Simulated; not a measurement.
# B3Se: a trial structure relaxed

Where does B3Se go from the start given, Cu3Au (L1_2) type (Pm-3m, No. 221)?

Method: DFT PBE, scalar-relativistic, plane waves, PAW.

1 further run of the same task is left out (it didn't finish).

## Step 1: The structure to begin with

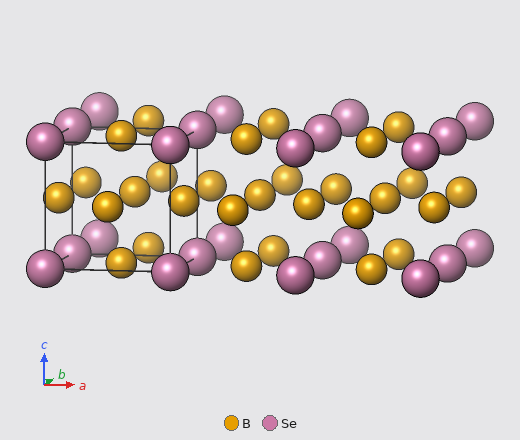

The starting structure, seen slightly off an axis (boron amber, selenium pink). 3×2×1 cells are drawn. Atoms on the faces are drawn again on the opposite ones.

As a file:

```
B Se
1.0
     3.54412    0.00000    0.00000
     0.00000    3.54412    0.00000
     0.00000    0.00000    3.54412
B Se
3 1
Direct
  0.00000 0.50000 0.50000
  0.50000 0.00000 0.50000
  0.50000 0.50000 0.00000
  0.00000 0.00000 0.00000
```

## Step 2: A first look at the start

File input.yaml:

```yaml
crystal:
  lattice:
    - [3.544117797, 0.0, 0.0]
    - [0.0, 3.544117797, 0.0]
    - [0.0, 0.0, 3.544117797]
  atoms:
    - { symbol: B, position: [0.0, 0.5, 0.5] }
    - { symbol: B, position: [0.5, 0.0, 0.5] }
    - { symbol: B, position: [0.5, 0.5, 0.0] }
    - { symbol: Se, position: [0.0, 0.0, 0.0] }
basis:
  ecutwfc: 420
kpoints:
  mp_grid: { grid: [6, 6, 6] }
hamiltonian:
  xc: pbe
scf:
  occupations: { method: gaussian, width: 0.1 }
  lower_state_search: "off"
output:
  forces: true
  stress: true
  eigenvalues: true
```

The run is started by

```bash
$ dft run input.yaml --threads 1 --pin off --max-ram 2560MiB --backend cpu --events-out ev --progress --plain --runs-dir out
```

Standard output, shortened:

```text
Warning: RAYON_NUM_THREADS=1 ignored (pool sized by the plan → 1); use --threads N
[...]
Pseudopotentials: kind: paw
Pseudopotential: B, paw, valence charge 3, recommended cutoff 420 eV (normal), B.paw
Pseudopotential: Se, paw, valence charge 16, recommended cutoff 420 eV (normal), Se.paw
Functional definition: PBE
[...]
Crystal: 4 atoms, lattice volume = 44.517 Å³
Basis set: ecut = 420 eV, 895 PW (Γ), exchange–correlation on 48×48×48 points (8 copies of the dense FFT grid, shifted against one another)
Bands: 17, of which v1, the nominal top of the filled ones, is band 13 counted from 1 (12 counted from 0)
Symmetry: 48 space group operations
Space group: Pm-3m (ITA 221), of the structure as read, at distance tolerance 3.5e-5 Å
[...]
E sigma→0 (E₀):  -5927.746272 eV
Entropy (-TS):   -0.012940 eV (-3.235 meV/atom)
Fermi energy:    10.777834 eV
[...]
--- Forces (eV/Å), atoms counted from 1 ---
  atom   1  B      0.00000000     0.00000000     0.00000000
  atom   2  B      0.00000000    -0.00000000    -0.00000000
  atom   3  B      0.00000000     0.00000000     0.00000000
  atom   4  Se    -0.00000000    -0.00000000     0.00000000
[...]
--- Stress (GPa, compression-positive) ---
       -6.018124       0.000000       0.000000
        0.000000      -6.018124       0.000000
        0.000000       0.000000      -6.018124
  P = ⅓ Tr σ = -6.0181 GPa (-60.181 kbar)
--- Band table (eV; the first three rows and the last of 20) ---
  k-point 0: bands = ["-38.8434", "-38.8434", "-38.8397", "-38.8397", "-38.8397", "-6.2342", "4.2075", "4.8319", "4.8319", "4.8319", "8.0418", "8.0418", "13.2906", "13.2906", "13.2906", "13.8096", "13.8096"]
[...]
```

Run time: 1.2 s. Hardware: 1 thread of Intel Xeon Platinum 8488C (Sapphire Rapids), shared host; peak memory 0.36 GiB.

The probe gives pressure -6.0 GPa, largest force 0.00 eV/Å, gap on this mesh none (metal). With stress or forces this large, a rough relaxation on a coarse mesh goes ahead of the careful one.

## Step 3: Coarse relaxation

input.yaml: that of step 2 with these lines changed.

```diff
@@ -23 +23,6 @@
   eigenvalues: true
+relax:
+  adjacent_minimum: "off"
+  f_tol: 0.04
+  max_steps: 70
+  cell: { stress_tol: 0.4 }
```

The run is started by

```bash
$ dft run input.yaml --threads 1 --pin off --max-ram 2560MiB --backend cpu --events-out ev --progress --plain --runs-dir out
```

Standard output:

```text
Warning: RAYON_NUM_THREADS=1 ignored (pool sized by the plan → 1); use --threads N
Engine: dft, x86_64-unknown-linux-gnu
[... 4 set-up lines as earlier in the session ...]
  parameter kappa = 0.804
  parameter beta = 0.06672455060314922
  exchange = pbe_x(kappa = kappa, mu = beta*pi^2/3)
  correlation = pbe_c(beta = beta)
Crystal: 4 atoms, lattice volume = 44.517 Å³
Basis set: ecut = 420 eV, 895 PW (Γ), exchange–correlation on 48×48×48 points (8 copies of the dense FFT grid, shifted against one another)
Bands: 17, of which v1, the nominal top of the filled ones, is band 13 counted from 1 (12 counted from 0)
[... 2 set-up lines as earlier in the session ...]
k-points: 20 of 216
Non-local potential: B, projectors of the file, l = 0: 2, l = 1: 2, l = 2: 1
Non-local potential: Se, projectors of the file, l = 0: 2, l = 1: 2, l = 2: 3, l = 3: 1
PAW form: soft (Blöchl's): semilocal exchange-correlation on the pseudo side does not see the compensation charge
PAW one-centre angular grid: B, 110 points (default); XC on 64 Gauss nodes
PAW one-centre angular grid: Se, 590 points (default); XC on 64 Gauss nodes
Initial density: superposition of atomic densities (neutral atoms: chi_scale 0, normalization atom), corrected by the library's trained network
Initial wavefunctions: pseudopotential atomic-orbital guess
Functional: x = pbe(κ = 0.804, μ = 0.2195149727645171), c = pbe(β = 0.06672455060314922)
SCF iter   1: F=—  HF=-5927.758942 eV  |F-HF|=—  |Δ(HF+E_count)|=         —  Δρ=5.54e-3  dr2=2.12e-2  ethr=1.77e-3  ⟨swp⟩=5.0  Hψ=1520  notcnv=0
preconditioner: auto → none  [metal: Δε(μ)=0.030 eV  Ē_g=8.918 eV  σ=0.100 eV  W_gap=0.17  n_scr=6 (ndim 8)  ℏωp=21.6 eV  f_vac=0.000  D(μ)=2.44/eV (n_scr^D=26)  sad-step TF]
SCF iter   2: F=—  HF=-5927.756411 eV  |F-HF|=—  |Δ(HF+E_count)|=   2.53e-3  Δρ=3.91e-3  dr2=1.27e-2  ethr=8.47e-5  ⟨swp⟩=1.0  Hψ=500  notcnv=0
SCF iter   3: F=—  HF=-5927.752910 eV  |F-HF|=—  |Δ(HF+E_count)|=   3.50e-3  Δρ=5.85e-4  dr2=9.32e-5  ethr=5.08e-5  ⟨swp⟩=2.0  Hψ=456  notcnv=0  defer=1
SCF iter   4: F=—  HF=-5927.752808 eV  |F-HF|=—  |Δ(HF+E_count)|=   1.02e-4  Δρ=2.05e-4  dr2=1.59e-5  ethr=3.73e-7  ⟨swp⟩=2.0  Hψ=589  notcnv=0  defer=1
SCF iter   5: F=—  HF=-5927.752744 eV  |F-HF|=—  |Δ(HF+E_count)|=   6.33e-5  Δρ=8.52e-5  dr2=3.11e-6  ethr=6.36e-8  ⟨swp⟩=2.4  Hψ=573  notcnv=0  defer=2
SCF iter   6: F=—  HF=-5927.752743 eV  |F-HF|=—  |Δ(HF+E_count)|=   1.87e-6  Δρ=1.84e-5  dr2=1.80e-7  ethr=1.24e-8  ⟨swp⟩=2.0  Hψ=569  notcnv=0  defer=2
SCF iter   7: F=-5927.752742 eV  HF=-5927.752742 eV  |F-HF|=1.61e-9  |Δ(HF+E_count)|=   1.47e-7  Δρ=1.62e-6  dr2=1.33e-9  ethr=4.00e-10  ⟨swp⟩=4.8  Hψ=1279  notcnv=0
the search or the solves at the SCF's close seem to have found levels that the self-consistency loop had missed (the run counts 2). By its estimate they hold under 1e-12 electrons; where the run keeps them, the occupations were computed again with them
SCF 1 converged in 7 iterations: F = -5927.752742 eV  dr2 = 1.33e-9
relax step   1: F+E_penalty+E_count = -5927.75274244 eV  Δ(F+E_penalty+E_count) = +0.000e0 eV  max|allowed force component| = 1.635e-30 eV/Å  Δτ_max = 0.0000 Å  P = -6.018 GPa  Ω = 44.517 Å³  (7 SCF iters, dr2 threshold 1.00e-7 eV, accepted)
Crystal: 4 atoms, lattice volume = 41.946 Å³
Basis set: ecut = 420 eV, 799 PW (Γ), exchange–correlation on 48×48×48 points (8 copies of the dense FFT grid, shifted against one another)
Initial density: handed on by an earlier stage of this run
Initial wavefunctions: those handed on with the density
iter 1 solved again at ethr=8.24e-5 eV; its pass at ethr=3.10e-3 eV (dr2=2.06e-2 eV) is discarded
SCF iter   1: F=—  HF=-5927.820198 eV  |F-HF|=—  |Δ(HF+E_count)|=         —  Δρ=5.35e-3  dr2=2.06e-2  ethr=8.24e-5  ⟨swp⟩=1.0  Hψ=2101  notcnv=0
preconditioner: auto → none  [metal: Δε(μ)=0.036 eV  Ē_g=9.275 eV  σ=0.100 eV  W_gap=0.20  n_scr=6 (ndim 8)  ℏωp=22.2 eV  f_vac=0.000  D(μ)=2.24/eV (n_scr^D=18)]
SCF iter   2: F=—  HF=-5927.815091 eV  |F-HF|=—  |Δ(HF+E_count)|=   5.11e-3  Δρ=2.29e-3  dr2=3.38e-3  ethr=8.24e-5  ⟨swp⟩=1.6  Hψ=381  notcnv=0
SCF iter   3: F=—  HF=-5927.814120 eV  |F-HF|=—  |Δ(HF+E_count)|=   9.71e-4  Δρ=1.91e-4  dr2=1.01e-5  ethr=1.35e-5  ⟨swp⟩=2.0  Hψ=454  notcnv=0
SCF iter   4: F=—  HF=-5927.814068 eV  |F-HF|=—  |Δ(HF+E_count)|=   5.24e-5  Δρ=4.50e-5  dr2=4.83e-7  ethr=4.04e-8  ⟨swp⟩=2.0  Hψ=590  notcnv=0
iter 5 did not close the SCF: its close was put off for the readings that it lacked (scf_convergence_deferred on its scf_iter line)
SCF iter   5: F=-5927.814068 eV  HF=-5927.814068 eV  |F-HF|=1.21e-9  |Δ(HF+E_count)|=   1.82e-7  Δρ=7.68e-6  dr2=1.10e-8  ethr=1.93e-9  ⟨swp⟩=2.0  Hψ=580  notcnv=0
SCF iter   6: F=-5927.814068 eV  HF=-5927.814068 eV  |F-HF|=4.34e-10  |Δ(HF+E_count)|=   6.04e-9  Δρ=1.70e-6  dr2=4.88e-10  ethr=4.41e-11  ⟨swp⟩=1.4  Hψ=1033  notcnv=0
SCF 2 converged in 6 iterations: F = -5927.814068 eV  dr2 = 4.88e-10
relax step   2: F+E_penalty+E_count = -5927.81406788 eV  Δ(F+E_penalty+E_count) = -6.133e-2 eV  max|allowed force component| = 2.136e-30 eV/Å  Δτ_max = 0.0000 Å  P = -1.171 GPa  Ω = 41.946 Å³  energy of the carried Pulay correction = +1.640e-3 eV  (6 SCF iters, dr2 threshold 4.00e-7 eV, accepted)
Crystal: 4 atoms, lattice volume = 41.369 Å³
iter 1 solved again at ethr=4.20e-6 eV; its pass at ethr=3.10e-3 eV (dr2=1.05e-3 eV) is discarded
SCF iter   1: F=—  HF=-5927.816573 eV  |F-HF|=—  |Δ(HF+E_count)|=         —  Δρ=1.28e-3  dr2=1.06e-3  ethr=4.20e-6  ⟨swp⟩=1.6  Hψ=1792  notcnv=0
preconditioner: auto → none  [metal: Δε(μ)=0.088 eV  Ē_g=9.375 eV  σ=0.100 eV  W_gap=0.41  n_scr=6 (ndim 8)  ℏωp=22.4 eV  f_vac=0.000  D(μ)=2.33/eV (n_scr^D=26)]
SCF iter   2: F=—  HF=-5927.816314 eV  |F-HF|=—  |Δ(HF+E_count)|=   2.59e-4  Δρ=5.53e-4  dr2=1.83e-4  ethr=4.20e-6  ⟨swp⟩=1.6  Hψ=370  notcnv=0
SCF iter   3: F=—  HF=-5927.816213 eV  |F-HF|=—  |Δ(HF+E_count)|=   1.01e-4  Δρ=4.26e-5  dr2=4.51e-7  ethr=7.31e-7  ⟨swp⟩=2.0  Hψ=453  notcnv=0
iter 4 did not close the SCF: its close was put off for the readings that it lacked (scf_convergence_deferred on its scf_iter line)
SCF iter   4: F=-5927.816213 eV  HF=-5927.816214 eV  |F-HF|=3.10e-8  |Δ(HF+E_count)|=   1.33e-7  Δρ=7.22e-6  dr2=1.63e-8  ethr=1.80e-9  ⟨swp⟩=2.0  Hψ=577  notcnv=0
iter 5 did not close the SCF: its close was put off for the readings that it lacked (scf_convergence_deferred on its scf_iter line)
SCF iter   5: F=-5927.816213 eV  HF=-5927.816213 eV  |F-HF|=1.31e-10  |Δ(HF+E_count)|=   1.09e-8  Δρ=1.35e-6  dr2=3.61e-10  ethr=6.50e-11  ⟨swp⟩=2.0  Hψ=582  notcnv=0
SCF iter   6: F=-5927.816213 eV  HF=-5927.816213 eV  |F-HF|=1.46e-11  |Δ(HF+E_count)|=  8.37e-11  Δρ=3.24e-7  dr2=1.60e-11  ethr=1.45e-12  ⟨swp⟩=1.1  Hψ=1018  notcnv=0
SCF 3 converged in 6 iterations: F = -5927.816213 eV  dr2 = 1.60e-11
relax step   3: F+E_penalty+E_count = -5927.81621350 eV  Δ(F+E_penalty+E_count) = -2.146e-3 eV  max|allowed force component| = 7.724e-31 eV/Å  Δτ_max = 0.0000 Å  P = +0.216 GPa  Ω = 41.369 Å³  energy of the carried Pulay correction = +2.022e-3 eV  (6 SCF iters, dr2 threshold 4.00e-7 eV, accepted)
Initial wavefunctions: pseudopotential atomic-orbital guess (no wavefunctions were taken with the density)
iter 1 solved again at ethr=1.02e-8 eV; its pass at ethr=3.10e-3 eV (dr2=2.55e-6 eV) is discarded
SCF iter   1: F=—  HF=-5927.814529 eV  |F-HF|=—  |Δ(HF+E_count)|=         —  Δρ=9.31e-5  dr2=3.62e-7  ethr=1.02e-8  ⟨swp⟩=3.0  Hψ=2575  notcnv=0
preconditioner: auto → none  [metal: Δε(μ)=0.076 eV  Ē_g=9.380 eV  σ=0.100 eV  W_gap=0.36  n_scr=6 (ndim 8)  ℏωp=22.4 eV  f_vac=0.000  D(μ)=2.41/eV (n_scr^D=26)]
SCF iter   2: F=—  HF=-5927.814482 eV  |F-HF|=—  |Δ(HF+E_count)|=   4.64e-5  Δρ=4.78e-5  dr2=9.54e-8  ethr=1.45e-9  ⟨swp⟩=2.0  Hψ=594  notcnv=0
SCF iter   3: F=—  HF=-5927.814483 eV  |F-HF|=—  |Δ(HF+E_count)|=   7.93e-7  Δρ=1.32e-5  dr2=7.62e-9  ethr=3.82e-10  ⟨swp⟩=2.1  Hψ=489  notcnv=0
iter 4 did not close the SCF: its close was put off for the readings that it lacked (scf_convergence_deferred on its scf_iter line)
SCF iter   4: F=-5927.814483 eV  HF=-5927.814483 eV  |F-HF|=2.18e-11  |Δ(HF+E_count)|=   6.47e-8  Δρ=7.65e-7  dr2=1.24e-10  ethr=3.05e-11  ⟨swp⟩=2.0  Hψ=494  notcnv=0
iter 5 did not close the SCF: its close was put off for the readings that it lacked (scf_convergence_deferred on its scf_iter line)
SCF iter   5: F=-5927.814483 eV  HF=-5927.814483 eV  |F-HF|=3.64e-12  |Δ(HF+E_count)|=  4.73e-11  Δρ=3.60e-8  dr2=1.02e-13  ethr=1.00e-12  ⟨swp⟩=2.0  Hψ=527  notcnv=0
SCF iter   6: F=-5927.814483 eV  HF=-5927.814483 eV  |F-HF|=0.00e0  |Δ(HF+E_count)|=    0.00e0  Δρ=4.15e-9  dr2=2.39e-15  ethr=1.00e-12  ⟨swp⟩=1.1  Hψ=767  notcnv=0
SCF 4 converged in 6 iterations: F = -5927.814483 eV  dr2 = 2.39e-15
relax step   4: F+E_penalty+E_count = -5927.81448301 eV  Δ(F+E_penalty+E_count) = +1.730e-3 eV  max|allowed force component| = 2.383e-30 eV/Å  Δτ_max = 0.0000 Å  P = +0.187 GPa  Ω = 41.369 Å³  stress off target by 1.87e-1 GPa  SCF on the basis re-selected at this cell (its energy is not comparable with the rows above)  (6 SCF iters)
basis re-selected at this cell: Δ(F+E_penalty+E_count) = +1.730e-3 eV, ΔP = -0.029 GPa vs the last step (what re-selecting the basis moved, of the pressure what is left beyond the Pulay correction that the steps carried, after the strain that the cell walked since its last selection, with what the two solves' SCF thresholds leave and, on support functions, any second-order correction that the steps lacked; it is no measure of the basis error at this ecutwfc). This SCF's stress stands 1.87e-1 GPa from its target on what of the cell is left free (relax.cell.stress_tol is 4.00e-1 GPa) and its largest allowed force component is 2.38e-30 eV/Å (relax.f_tol is 4.00e-2 eV/Å): within both
SCF converged after 6 iterations
Free energy (F): -5927.814483 eV
Harris-Foulkes:  -5927.814483 eV  (|F-HF|=0.00e0)
Internal energy: -5927.802454 eV  (E = F + TS)
E sigma→0 (E₀):  -5927.808469 eV
Entropy (-TS):   -0.012029 eV (-3.007 meV/atom)
Fermi energy:    11.941386 eV
--- Per-component energies (eV) ---
  E_band       = -300.514413
  E_kinetic    = 238.245374
  E_local      = -2382.676722  (includes V_loc(G=0)·N_el)
  E_nonlocal   = -549.401367
  E_hartree    = 1196.132640
  E_xc         = -195.041057
  E_vxc        = -205.603730  (∫ρ·V_xc dr)
  E_paw        = -2148.774036  (= ΣΔE_a)
  E_vpaw       = 206.657315  (= ΣTr[D̂ρ^β])
  E_aug_tail   = -0.000564  (compensation charges beyond the density's cutoff)
  E_ewald      = -2086.286721
  E_smearing   = -0.012029  (= −TS)
  E_closure    = 0.000000  (closes the sum)
  Σ components = -5927.814483   (vs F -5927.814483, Δ=0.00e0)
--- Forces (eV/Å), atoms counted from 1 ---
  atom   1  B      0.00000000     0.00000000     0.00000000
  atom   2  B     -0.00000000    -0.00000000    -0.00000000
  atom   3  B     -0.00000000    -0.00000000    -0.00000000
  atom   4  Se    -0.00000000     0.00000000     0.00000000
  max |Σ_I F_I| component: 4.14e-30 eV/Å
--- Stress (GPa, compression-positive) ---
        0.186972       0.000000       0.000000
        0.000000       0.186972      -0.000000
        0.000000      -0.000000       0.186972
  P = ⅓ Tr σ = 0.1870 GPa (1.870 kbar)
--- Band table (eV; the first three rows and the last of 20) ---
  k-point 0: bands = ["-37.8456", "-37.8456", "-37.8411", "-37.8411", "-37.8411", "-5.7804", "5.4771", "5.5403", "5.5403", "5.5403", "9.1687", "9.1687", "14.6431", "14.6431", "14.6431", "15.0326", "15.0326"]
  k-point 1: bands = ["-37.8456", "-37.8451", "-37.8412", "-37.8412", "-37.8411", "-5.5389", "3.0030", "5.8480", "5.8480", "6.7682", "9.3998", "11.1143", "13.3789", "13.3789", "13.7165", "14.2241", "15.1449"]
  k-point 2: bands = ["-37.8456", "-37.8439", "-37.8416", "-37.8416", "-37.8410", "-4.9201", "0.7206", "6.7157", "6.7157", "7.5079", "10.0871", "11.0714", "11.0714", "12.0163", "12.6714", "14.6632", "15.9528"]
  k-point 19: bands = ["-37.8423", "-37.8423", "-37.8423", "-37.8421", "-37.8421", "-2.1375", "3.3180", "3.3180", "3.3180", "5.9364", "5.9417", "5.9417", "5.9417", "19.1241", "19.1241", "19.1241", "19.3425"]
--- Relaxed structure (3 steps of the walk, 3 accepted, 1 SCFs on fresh bases) ---
  F+E_penalty+E_count = -5927.81448301 eV   max|allowed force component| = 2.383e-30 eV/Å   (the final SCF, on the basis selected at the relaxed cell)
  cell:  # Å, volume = 41.3692 Å³
    - [3.4585374305364507, 1.2518544638517033e-33, -1.0271626370065257e-33]
    - [1.2518544638517033e-33, 3.4585374305364507, 0.0]
    - [0.0, 0.0, 3.4585374305364507]
  atoms:
    - { symbol: B, position: [1.6981746716514756e-36, 0.49999999999999994, 0.49999999999999994] }
    - { symbol: B, position: [0.49999999999999994, 7.075727798568912e-37, 0.49999999999999994] }
    - { symbol: B, position: [0.49999999999999994, 0.49999999999999994, 1.7689319496355568e-36] }
    - { symbol: Se, position: [-5.660582238810838e-37, -7.075727798536715e-37, -2.1227183395608214e-37] }
```

Run time: 5.9 s. Hardware: 1 thread of Intel Xeon Platinum 8488C (Sapphire Rapids), shared host; peak memory 0.34 GiB.

Step by step:

```csv
step,E - E(step 1) (eV/cell),largest force component (eV/Å),pressure (GPa),volume (Å³)
1,0.0000,0.0000,-6.02,44.52
2,-0.0613,0.0000,-1.17,41.95
3,-0.0635,0.0000,0.22,41.37
4,-0.0617,0.0000,0.19,41.37
```

Step 1 is the start. Step 4 repeats the geometry before it on a plane-wave basis chosen anew for that cell, so its energy need not be comparable with the rows above.

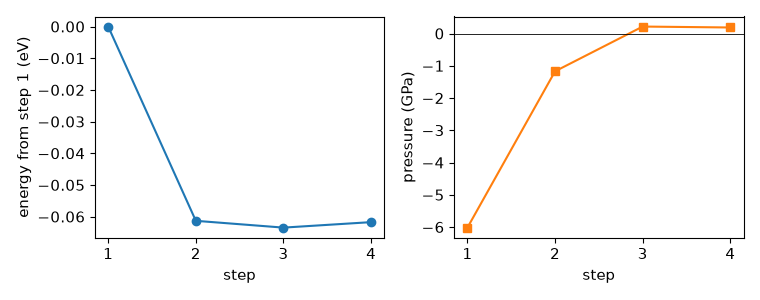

Energy and pressure along the relaxation.

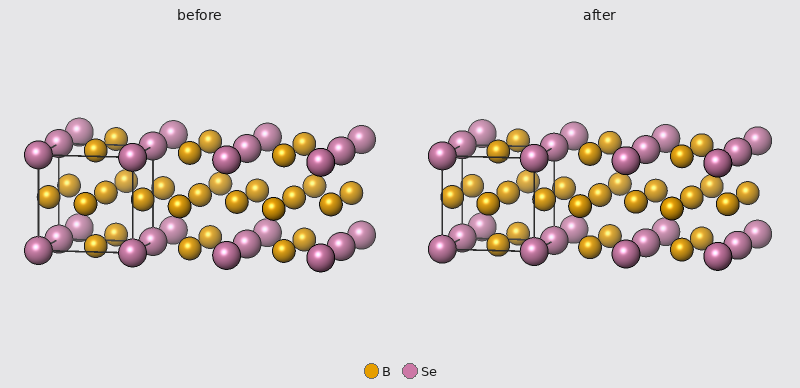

Before and after, at one scale.

|  | before | after | change |
| --- | --- | --- | --- |
| a (Å) | 3.544 | 3.459 | -2.4 % |
| b (Å) | 3.544 | 3.459 | -2.4 % |
| c (Å) | 3.544 | 3.459 | -2.4 % |
| volume (Å³/atom) | 11.13 | 10.34 | -7.1 % |
| shortest distance (Å) | 2.506 | 2.446 | -2.4 % |
| space group (0.01 Å) | Pm-3m | Pm-3m | same |

Forces and stress were held to the start's 48 operations: a distortion of lower symmetry was not tested.

(Continued in part 2 of 3.)
